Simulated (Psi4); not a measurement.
**CuNH2 (SMILES [NH2][Cu]) at B3LYP/6-31G(d) (Cartesian functions)**

Aim: the vertical ionisation energy of CuNH2 at B3LYP/6-31G* (Cartesian functions), from 2 runs. The job is set up through a QCSchema input.

The results are computed with Psi4 1.11.

10 further runs of the same task are left out: 9 that didn't finish, 1 set aside as unsound or not needed.

**1. The structure to begin with**

The species is CuNH2 (4 atoms), meant as a singlet with charge 0. SMILES: `[NH2][Cu]`. The shape is that of a PBE0-D4/def2-TZVP optimisation.

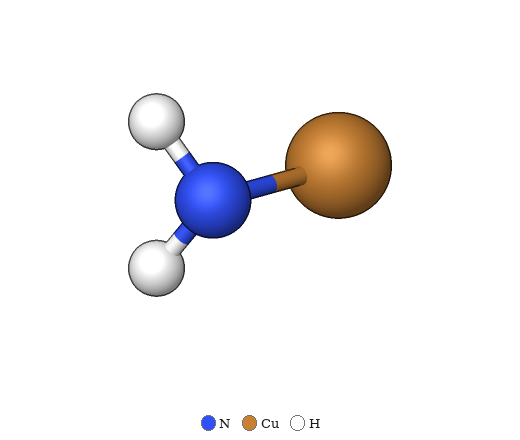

The structure, seen from a chosen angle (nitrogen blue, copper orange, hydrogen white).

**2. The energy at B3LYP/6-31G(d) (Cartesian functions)**

The input, cuh2n.json:

```json
{
  "schema_name": "qcschema_input",
  "schema_version": 1,
  "molecule": {
    "schema_name": "qcschema_molecule",
    "schema_version": 2,
    "symbols": ["N", "Cu", "H", "H"],
    "geometry": [-0.52402105, 0.47413228, 0.22204282, 2.61462507, -0.5699414, 1.23323527, -1.62969981, -1.09887574, 0.1048798, -0.3560244, 1.08073437, -1.59851933],
    "molecular_charge": 0,
    "molecular_multiplicity": 1,
    "fix_symmetry": "c1",
    "fix_com": true,
    "fix_orientation": true
  },
  "driver": "energy",
  "model": {
    "method": "b3lyp",
    "basis": "6-31G*"
  },
  "keywords": {
    "puream": false,
    "e_convergence": 1e-09,
    "d_convergence": 1e-08,
    "scf_type": "pk",
    "dft_radial_points": 99,
    "dft_spherical_points": 590
  }
}
```

Command:

```console
psi4 --qcschema cuh2n.json -n 1 --memory 1600MB
```

stdout:

```text
[...]
  Running in c1 symmetry.
[...]
  Nuclear repulsion =   79.397725370565055
[...]
  Multiplicity = 1
[...]
  Nalpha       = 19
  Nbeta        = 19
[...]
    Number of basis functions: 58
[...]
   @RKS iter   1: -1693.36101238413426    3.07632e-01   6.14341e-02 DIIS/ADIIS
[...]
   @RKS iter  16: -1696.16777403485435    0.00000e+00   4.90997e-09 DIIS
[...]
    Orbital Energies [Eh]
    ---------------------
    Doubly Occupied:
       1A   -322.976500     2A    -38.797719     3A    -34.015199
       4A    -34.001430     5A    -34.001008     6A    -14.299740
       7A     -4.261554     8A     -2.773981     9A     -2.745886
      10A     -2.744554    11A     -0.801128    12A     -0.441776
      13A     -0.346194    14A     -0.265118    15A     -0.232965
      16A     -0.213599    17A     -0.212802    18A     -0.212286
      19A     -0.199283
[...]
  @RKS Final Energy: -1696.16777403485435
   => Energetics <=
    Nuclear Repulsion Energy =             79.3977253705650554
    One-Electron Energy =               -2521.4818380109245481
    Two-Electron Energy =                 806.2597536192249663
    DFT Exchange-Correlation Energy =     -60.3434150137199552
    Empirical Dispersion Energy =           0.0000000000000000
    VV10 Nonlocal Energy =                  0.0000000000000000
    Total Energy =                      -1696.1677740348543466
[...]
 Multipole Moments:
 ------------------------------------------------------------------------------------
     Multipole            Electronic (a.u.)      Nuclear  (a.u.)        Total (a.u.)
 ------------------------------------------------------------------------------------
 L = 1.  Multiply by 2.5417464519 to convert [e a0] to [Debye]
 Dipole X            :        -69.4373250           70.1702555            0.7329305
 Dipole Y            :         12.7497521          -13.2275160           -0.4777639
 Dipole Z            :        -35.8876787           35.8244830           -0.0631957
 Magnitude           :                                                    0.8771768
[...]
```

The result, in JSON:

```text
{
 "driver": "energy",
 "model": {
  "method": "b3lyp",
  "basis": "6-31G*"
 },
 "success": true,
 "return_result": -1696.1677740348543,
 "properties": {
  "calcinfo_nbasis": 58,
  "calcinfo_nmo": 58,
  "calcinfo_nalpha": 19,
  "calcinfo_nbeta": 19,
  "calcinfo_natom": 4,
  "nuclear_repulsion_energy": 79.39772537056506,
  "return_energy": -1696.1677740348543,
  "scf_one_electron_energy": -2521.4818380109245,
  "scf_two_electron_energy": 806.259753619225,
  "scf_xc_energy": -60.343415013719955,
  "scf_dipole_moment": [0.7329304707398592, -0.47776392172871596, -0.06319570394031615],
  "scf_total_energy": -1696.1677740348543,
  "scf_iterations": 16
 }
}
```

Wall time 7.5 s (1 thread of Intel Xeon Platinum 8488C (Sapphire Rapids), shared host); peak memory 0.57 GiB.

**3. The doublet cation**

The input, input.json:

```json
{
 "schema_name": "qcschema_input",
 "schema_version": 1,
 "molecule": {
  "schema_name": "qcschema_molecule",
  "schema_version": 2,
  "symbols": ["N", "Cu", "H", "H"],
  "geometry": [-0.52402105, 0.47413228, 0.22204282, 2.61462507, -0.5699414, 1.23323527, -1.62969981, -1.09887574, 0.1048798, -0.3560244, 1.08073437, -1.59851933],
  "molecular_charge": 1,
  "molecular_multiplicity": 2,
  "fix_symmetry": "c1"
 },
 "driver": "energy",
 "model": {
  "method": "b3lyp",
  "basis": "6-31G*"
 },
 "keywords": {
  "reference": "uks",
  "puream": false,
  "e_convergence": 1e-09,
  "d_convergence": 1e-08,
  "scf_type": "pk",
  "dft_radial_points": 99,
  "dft_spherical_points": 590,
  "maxiter": 200
 }
}
```

Command:

```console
psi4 --qcschema input.json -n 1 --memory 1600MB
```

stdout:

```text
[...]
  Running in c1 symmetry.
[...]
  Nuclear repulsion =   79.397725370565055
[...]
  Multiplicity = 2
[...]
  Nalpha       = 19
  Nbeta        = 18
[...]
    Number of basis functions: 58
[...]
   @UKS iter   1: -1693.14018281205995    5.28462e-01   6.09149e-02 ADIIS/DIIS
[...]
   @UKS iter  21: -1695.88146010175524   -2.95586e-12   3.19148e-09 DIIS
[...]
   @S^2 Observed:                7.582886286E-01
[...]
    Orbital Energies [Eh]
    ---------------------
    Alpha Occupied:
       1A   -323.292875     2A    -39.117869     3A    -34.337027
       4A    -34.324808     5A    -34.313730     6A    -14.595731
       7A     -4.590149     8A     -3.108267     9A     -3.082570
      10A     -3.060651    11A     -1.087582    12A     -0.712420
      13A     -0.638597    14A     -0.597786    15A     -0.545266
      16A     -0.539512    17A     -0.535722    18A     -0.528370
      19A     -0.514408
    Alpha Virtual:
      20A     -0.327789    21A     -0.196200    22A     -0.192600
      23A     -0.151264    24A     -0.053755    25A     -0.044881
[...]
  @UKS Final Energy: -1695.88146010175524
   => Energetics <=
    Nuclear Repulsion Energy =             79.3977253705650554
    One-Electron Energy =               -2509.9431776024475766
    Two-Electron Energy =                 794.7923483594560139
    DFT Exchange-Correlation Energy =     -60.1283562293288441
    Empirical Dispersion Energy =           0.0000000000000000
    VV10 Nonlocal Energy =                  0.0000000000000000
    Total Energy =                      -1695.8814601017552377
[...]
 Multipole Moments:
 ------------------------------------------------------------------------------------
     Multipole            Electronic (a.u.)      Nuclear  (a.u.)        Total (a.u.)
 ------------------------------------------------------------------------------------
 L = 1.  Multiply by 2.5417464519 to convert [e a0] to [Debye]
 Dipole X            :          5.0017133           -4.5308784            0.4708348
 Dipole Y            :         -1.4327710            0.8489829           -0.5837881
 Dipole Z            :          1.9070596           -2.3019292           -0.3948695
 Magnitude           :                                                    0.8475942
[...]
```

The result, in JSON:

```text
{
 "driver": "energy",
 "model": {
  "method": "b3lyp",
  "basis": "6-31G*"
 },
 "success": true,
 "return_result": -1695.8814601017552,
 "properties": {
  "calcinfo_nbasis": 58,
  "calcinfo_nmo": 58,
  "calcinfo_nalpha": 19,
  "calcinfo_nbeta": 18,
  "calcinfo_natom": 4,
  "nuclear_repulsion_energy": 79.39772537056506,
  "return_energy": -1695.8814601017552,
  "scf_one_electron_energy": -2509.9431776024476,
  "scf_two_electron_energy": 794.792348359456,
  "scf_xc_energy": -60.128356229328844,
  "scf_dipole_moment": [0.4708348494728929, -0.5837880841891763, -0.39486953385309675],
  "scf_total_energy": -1695.8814601017552,
  "scf_iterations": 21
 }
}
```

Run time: 14 s. Hardware: 1 thread of Intel Xeon Platinum 8488C (Sapphire Rapids), shared host; peak memory 0.57 GiB.

**4. What came out**

Level: B3LYP/6-31G* (Cartesian functions).

| quantity | value |
| --- | --- |
| singlet CuNH2: total energy | -1696.16777 Eh |
| singlet CuNH2: dipole moment | 2.23 D |
| singlet CuNH2: HOMO energy | -5.42 eV |
| singlet CuNH2: LUMO energy | -2.20 eV |
| singlet CuNH2: HOMO–LUMO gap | 3.22 eV |
| doublet cation: total energy | -1695.88146 Eh |
| doublet cation: HOMO energy (highest over α and β) | -13.79 eV |
| doublet cation: LUMO energy (lowest over α and β) | -10.46 eV |
| doublet cation: ⟨S²⟩ | 0.758 |
| vertical ionisation energy (to the doublet cation) | 7.791 eV |

**Reading.** Removing an electron at fixed nuclei costs 7.79 eV (180 kcal/mol). −ε(HOMO) before ionisation, 5.42 eV, is 2.37 eV below this ionisation energy.
